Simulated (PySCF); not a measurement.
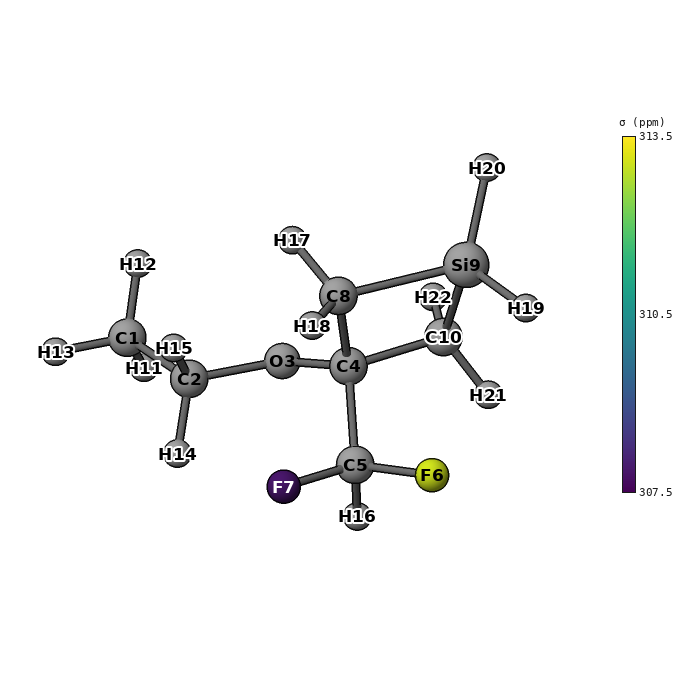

Atoms are coloured by their isotropic NMR shieldings (F only, the others grey). The computed structure is the end point of a GFN2-xTB optimisation. No frequency run is at hand to confirm it as a minimum. Method: GIAO PBE0/pcSseg-1 NMR shielding, non-relativistic, gas phase (PySCF 2.14.0).

List the isotropic NMR shieldings of the F atoms.

```csv
atom,σ (ppm)
F6,313.0
F7,307.9
```

The geometry is semi-empirical. Around Si such bond lengths and angles can be off by a tenth of an ångström or more and by several degrees, and values that hang on the shape move with them.

Cost: the PBE0/pcSseg-1 NMR shielding run behind this (22 atoms in its input) took 2.4 min (wall time) on one thread of Intel Xeon at 2.5 GHz, with a peak memory of 1.1 GiB. The host was shared, so the time is rough.
